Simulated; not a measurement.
This input was run:

```
crystal:
  lattice:
    - [-0.110742, 4.161011, 0.006674]
    - [4.123519, -0.110742, 0.135428]
    - [1.848718, 2.017364, -4.770584]
  atoms:
    - { symbol: Si, position: [0.376333, 0.353509, 0.255788] }
    - { symbol: Si, position: [0.634891, 0.625872, 0.724778] }
    - { symbol: Nd, position: [0.004367, 0.99519, 0.007723] }
    - { symbol: Pd, position: [0.752794, 0.254561, 0.505548] }
    - { symbol: Ru, position: [0.229194, 0.765557, 0.505805] }
kpoints:
  mp_grid: { grid: [5, 5, 4], shift: [0.5, 0.5, 0.0] }
magnetization:
  spin_polarized: false
scf:
  occupations: { method: fermi_dirac }
  lower_state_search: "off"
  max_iter: 200
hamiltonian:
  pseudopotentials: { kind: paw }
  xc: pbe
  hubbard:
    projectors: all-electron-ortho-atomic
    sites:
      - { species: Nd, l: f, u_eff: 4.13 }
      - { species: Ru, l: d, u_eff: 0.94 }
basis:
  ecutwfc: 420
  fft_grid_basis: typed
output:
  forces: true
  stress: true
  eigenvalues: true
  populations: true
  elf: true
  write_potential: true
  volumetric_format: npy
  dos:
    e_range: [-12, 8]
    de: 0.05
    projected: { site_lists: { Nd: [Nd], Pd: [Pd], Ru: [Ru], Si: [Si] } }
checkpoint:
  read: saved_state
```

What will the density of states look like?

It is a metal. The density of states at the Fermi level is about 4.8 per eV and cell (mean within 0.25 eV), or 0.95 per atom. By projected weight, the states within 0.3 eV of the Fermi level are Nd 4f (35 %), Ru 4d (20 %), Si 3p (15 %) and Nd 5d (15 %). The tallest peak in the window is at 2.3 eV; by projected weight it is Nd 4f (90 %).

The open f shell carries no moment in this run, so this isn't likely the ground state. This magnetic state lies 628 meV an atom above the lowest one found. The atoms aren't at rest in this cell (largest force 3.1 eV/Å), so the relaxed material can differ. Spin-orbit coupling is left out, which matters for Nd.

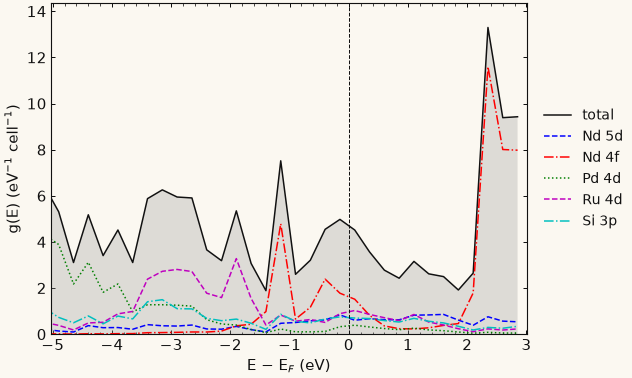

Density of states. Energies are counted from the Fermi level. The partial curves are projected on Löwdin-orthogonalised atomic shells.

Simulated data, not a measurement (program: the program).

Run time: the run behind this (5 atoms in its input) took 2.1 min (wall time) on one thread (processor not recorded). The program was a development build.
